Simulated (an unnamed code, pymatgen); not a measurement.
## From a powder pattern to the unit cell

The list is the powder pattern of one crystalline phase, taken with neutrons of λ = 1 Å. It contains Lu, Ga, Ni and C. Its calculated density is 9.24 g/cm³.

The pattern is calculated, not measured: kinematic powder neutron diffraction, constant wavelength, bound coherent scattering lengths of natural elements, Lorentz factor 1/(sin² θ cos θ), nuclear scattering alone (pymatgen; no thermal factor). Listed are lines of intensity 1 or more between 1° and 50°.

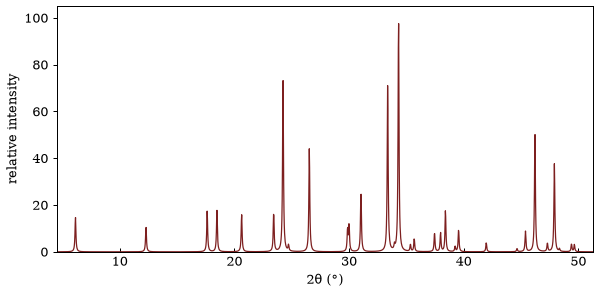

```
2θ (°)      I
 6.135   14.8
12.288   10.7
17.625   17.4
18.476   17.7
20.630   16.0
23.426   16.7
24.239   74.6
24.720    2.6
26.535   44.2
29.871    9.3
30.000   11.5
31.039   26.3
33.369   71.7
33.961    2.1
34.317  100.0
35.353    3.0
35.685    5.5
37.456    8.1
37.982    8.1
38.409   17.6
39.250    2.2
39.555    9.4
41.969    3.9
44.652    1.4
45.389    8.7
46.215   51.2
47.301    3.6
47.911   37.6
48.352    1.1
49.402    3.3
49.656    3.1
```

Find the lattice, the cell and the symmetry.

The lines index on tetragonal axes, where 1/d² = (h² + k²)/a² + l²/c². Least squares over the listed lines gives 1/a² = 0.082429 and 1/c² = 0.011455 Å⁻².

```
2θ (°)  1/d² obs  hkl  1/d² calc
 6.135   0.01145  001    0.01145
12.288   0.04582  002    0.04582
17.625   0.09388  101    0.09388
18.476   0.10309  003    0.10309
20.630   0.12825  102    0.12825
23.426   0.16485  110    0.16486
24.239   0.17632  111    0.17631
24.720   0.18328  004    0.18327
26.535   0.21068  112    0.21068
29.871   0.26570  104    0.26570
30.000   0.26795  113    0.26795
31.039   0.28637  005    0.28636
33.369   0.32971  200    0.32972
33.961   0.34116  201    0.34117
```

(The table shows the first 14 lines; the rest index alike.) Cell: a = 3.4831 Å, c = 9.3435 Å; volume 113.4 Å³.

In the true structure no condition holds for general hkl: the lattice is primitive. Further conditions: hk0: h+k=2n (conditions on zones mark glide planes, those on rows screw axes). Absences alone leave P4/n and P4/nmm; intensities must choose among them.

The cell's mass is ρV/1.6605 = 631 u, which 2 × LuGaNiC (315.39 u each) matches.

The structure behind the pattern is LuGaNiC in P4/nmm (no. 129, origin choice 1):

| site | atom | x | y | z |
| --- | --- | --- | --- | --- |
| 2c | Lu | 1/2 | 0 | 0.1249 |
| 2c | Ga | 0 | 1/2 | 0.3282 |
| 2b | Ni | 1/2 | 1/2 | 1/2 |
| 2c | C | 1/2 | 0 | 0.8781 |

The structure is made up (other elements in a known structure type) and was relaxed with DFT (PBEsol) in that symmetry; it need not be stable.

Wall times of the underlying runs (LuGaNiC), all on 4 threads of Arm Neoverse V2, shared host:

| program | run | level | atoms | k-mesh | cutoff | wall time |
| --- | --- | --- | --- | --- | --- | --- |
| pymatgen | neutron powder pattern | – | – | – | – | 1.1 s |
| unnamed code | cell relaxation | PBEsol, spin-polarised | 8 | 7×7×4 | 420 eV | 2.6 min |

[Logs are printed without paths, hosts, clocks, repeated set-up lines and the standing remarks that a program may print on its own settings, such as how far it seeks lower states.]

[A formula made up here can match a known compound.]
